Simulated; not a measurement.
## Electronic structure of CH$_{5}$GaO (SMILES O[CH2][GaH2]) in real space

Input file:

```
crystal:
  periodic: [false, false, false]
  atoms:
    - {symbol: O, position_ang: [-0.972656, 0.187385, -1.074828]}
    - {symbol: C, position_ang: [-0.118846, 0.695334, -0.044866]}
    - {symbol: Ga, position_ang: [0.671067, -1.008385, 0.625381]}
    - {symbol: H, position_ang: [-1.435292, 0.916642, -1.494959]}
    - {symbol: H, position_ang: [-0.691682, 1.227783, 0.723222]}
    - {symbol: H, position_ang: [0.633410, 1.381409, -0.451107]}
    - {symbol: H, position_ang: [-0.058999, -1.816774, 1.758306]}
    - {symbol: H, position_ang: [1.972999, -1.583394, -0.041149]}
basis:
  gaussian: {orbitals: def2-TZVPP}
hamiltonian: {xc: pbe0, dispersion: d4}
output: {orbitals: {seedname: orbitals}}
```

Run with:

```sh
dft run in.yaml --threads 2 --pin off --events-out ev --progress --plain --max-ram 4352MiB
```

Geometry: PBE0-D4/def2-TZVP.

The calculation used RKS PBE0-D4/def2-TZVPP.

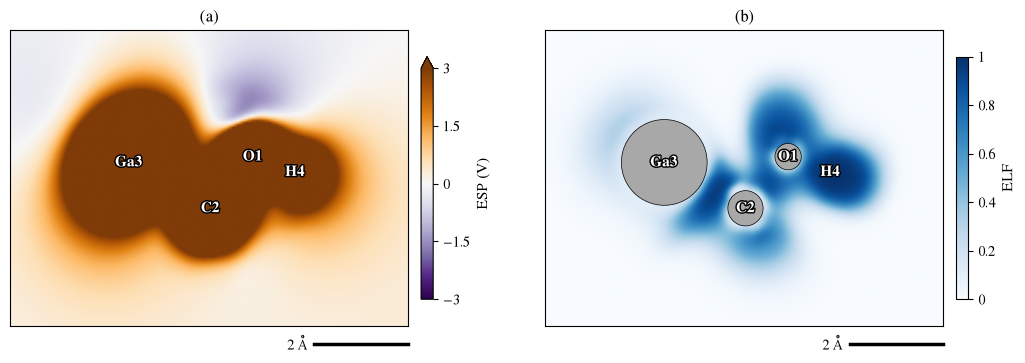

Figure 1. (a) molecular electrostatic potential; (b) electron localisation function on the plane of atoms O1, C2 and Ga3. Grey discs cover the atomic cores in the ELF map.

**Read the bonding off the picture.**

Atoms in the plane: O, C, Ga and H.
C–O (1.43 Å): the ELF peaks at about 0.85 between the atoms; a polar covalent bond.
C–Ga (1.99 Å): the ELF peaks at about 0.95 in the valence shell of C, 0.7 Å from its nucleus, and is about 0.60 at the midpoint.
O–H (0.96 Å): the ELF climbs to about 1 towards the hydrogen, as it does in any bond to H (an ordinary covalent bond to hydrogen).
The ELF also peaks beside O1, away from the bonds: lone-pair regions.
In this plane, outside the dense part of the molecule, the potential is most negative (−1.6 V) near O1.

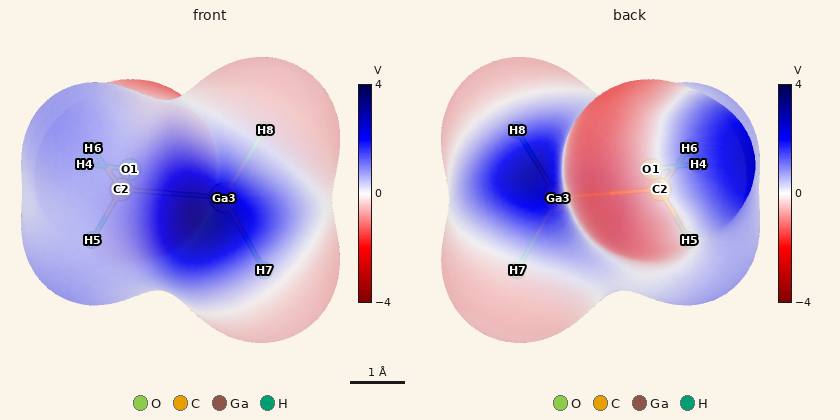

Figure 2. The electrostatic potential painted on the density surface at 0.002 e/bohr³, seen from the front and from behind; red is negative and blue positive.

**Where is the surface potential most negative and most positive?**

The most negative region (about −1.2 V, or −28 kcal/mol for a unit charge) lies over O1, the most positive (about +3.1 V, or +71 kcal/mol for a unit charge) over Ga3. O1 is a likely acceptor of a hydrogen bond.

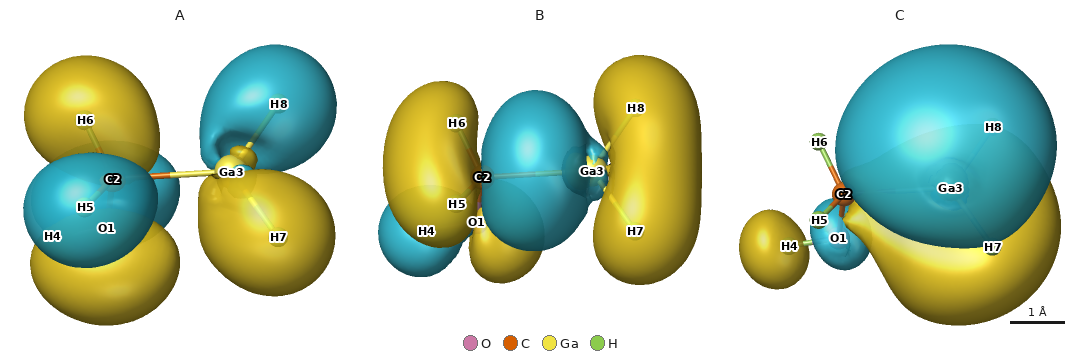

Figure 3. Three frontier orbitals at ±0.06 Å⁻³ᐟ² (yellow and cyan are the two phases), in no order.

**Order the three orbitals by energy and name them.**

A is the HOMO−1 (−7.99 eV). By Hirshfeld shares it lies mainly on O1 (about 50 %), C2 (about 15 %), Ga3 (about 10 %), H5 (about 5 %) and H6 (about 5 %). B is the HOMO (−7.60 eV). By Hirshfeld shares it lies mainly on C2 (about 35 %), Ga3 (about 25 %), O1 (about 10 %), H8 (about 5 %) and H7 (about 5 %). C is the LUMO (−1.46 eV). By Hirshfeld shares it lies mainly on Ga3 (about 75 %).

**What is the HOMO–LUMO gap?**

6.14 eV between the orbital energies.

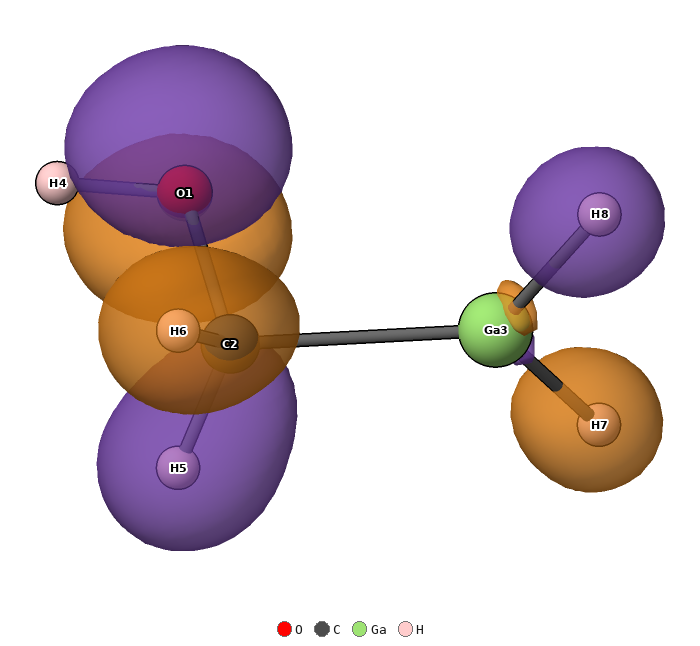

Figure 4. The HOMO−1 at ±0.15 Å⁻³ᐟ² (orange and purple are the two phases), seen at an oblique angle.

**What is the character of this orbital?**

Its weight (Hirshfeld) is mainly on O1 (about 50 %), C2 (about 15 %), Ga3 (about 10 %), H5 (about 5 %) and H6 (about 5 %). Its energy is −7.99 eV.

The PBE0-D4/def2-TZVPP single point behind this (8 atoms in its input) needed 1.9 s of wall time on 2 threads of Intel Xeon Platinum 8488C. The host was shared with other jobs. The program was a development build.
